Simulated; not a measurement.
Input

```
crystal:
  periodic: [false, false, false]
  atoms:
    - {symbol: C, position_ang: [0.280289, -1.222792, 1.076857]}
    - {symbol: C, position_ang: [0.680205, 0.091525, 0.412520]}
    - {symbol: "N", position_ang: [2.134863, 0.186954, 0.290982]}
    - {symbol: H, position_ang: [0.703808, -2.082618, 0.519975]}
    - {symbol: H, position_ang: [0.664313, -1.276491, 2.118195]}
    - {symbol: H, position_ang: [-0.821610, -1.335009, 1.123821]}
    - {symbol: H, position_ang: [0.199627, 0.938720, 0.970399]}
    - {symbol: H, position_ang: [0.249925, 0.126648, -0.612650]}
    - {symbol: H, position_ang: [2.552362, 0.238712, 1.230727]}
    - {symbol: H, position_ang: [2.391684, 1.070058, -0.168487]}
basis:
  gaussian:
    orbitals: def2-TZVPD
total_charge: 0
magnetization:
  spin_polarized: false
hamiltonian:
  xc: {name: PBE0}
output:
  forces: true
  orbitals: {seedname: orbitals}
```

Launched as:

```sh
dft run input.yaml --threads 1 --pin off --max-ram 2610MiB --events-out events.jsonl --progress --plain --runs-dir runs
```

Geometry: PBE-D3(BJ)/def2-SVP.

These are results of isolated molecule in a Gaussian basis; Kohn-Sham density functional theory, functional PBE0, not measurements.

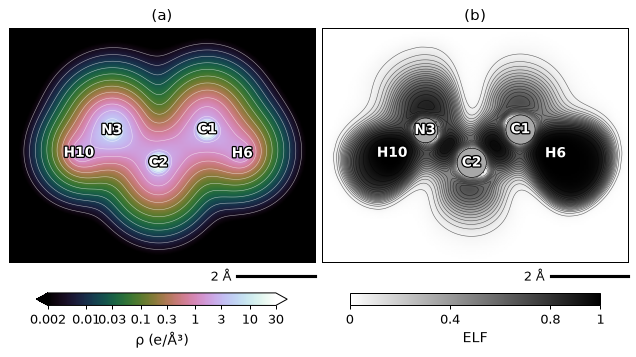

C₂H₇N (SMILES CCN). (a) electron density; (b) electron localisation function on the plane of atoms C1, C2 and N3. Grey discs cover the atomic cores in the ELF map.

### What do the fields say about this system?

The plane passes through C, N and H nuclei.
C–N (1.46 Å): ρ at the midpoint is about 1.9 e/Å³; the ELF peaks at about 0.90 between the atoms: a shared electron pair.
C–C (1.53 Å): ρ at the midpoint is about 1.7 e/Å³; the ELF peaks at about 0.95 between the atoms: a shared electron pair.
N–H (1.03 Å): the density is about 2.8 e/Å³ at the midpoint; the ELF climbs to about 1 towards the hydrogen, as it does in any bond to H; an ordinary covalent bond to hydrogen.
C–H (1.11 Å): ρ at the midpoint is about 1.9 e/Å³; the ELF climbs to about 1 towards the hydrogen: an ordinary covalent bond to hydrogen.

Time and hardware: the run behind this (10 atoms in its input) took 3.9 s of wall time on one thread of Intel Xeon Platinum 8488C (Sapphire Rapids). The host was shared, so the time is rough. The program was a development build.
